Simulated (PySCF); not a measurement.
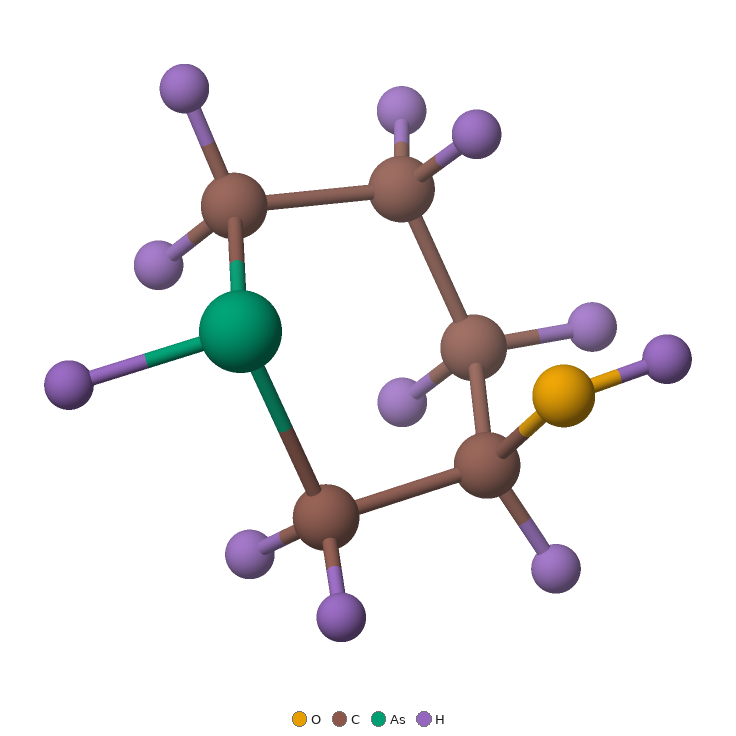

The computed structure is the end point of a GFN2-xTB optimisation. No frequency run is at hand to confirm it as a minimum. Level of theory: PBE0/def2-SVPD, gas phase (PySCF 2.14.0). Excitations: vertical, linear response.

What does the calculation give?

The species is C5H11AsO (`O[C@@H]1CCC[AsH]C1`).
- dipole moment: 2.63 D
- HOMO energy (Kohn–Sham orbital): −6.54 eV
- LUMO energy (Kohn–Sham orbital): 0.23 eV
- HOMO–LUMO gap: 6.77 eV
- mean static polarisability: 92.2 bohr³
- lowest vertical singlet excitation: 5.80 eV
- its oscillator strength: 0.020
- brightest of the 6 lowest singlets: 6.87 eV
- its oscillator strength: 0.09

The geometry is semi-empirical. Around As such bond lengths and angles can be off by a tenth of an ångström or more and by several degrees, and values that hang on the shape move with them.

The TDDFT PBE0/def2-SVPD run behind this (18 atoms in its input) needed 47 s on one thread of Intel Xeon Platinum 8375C, with a peak memory of 1 GiB. The host was shared with other jobs, which can slow a run.
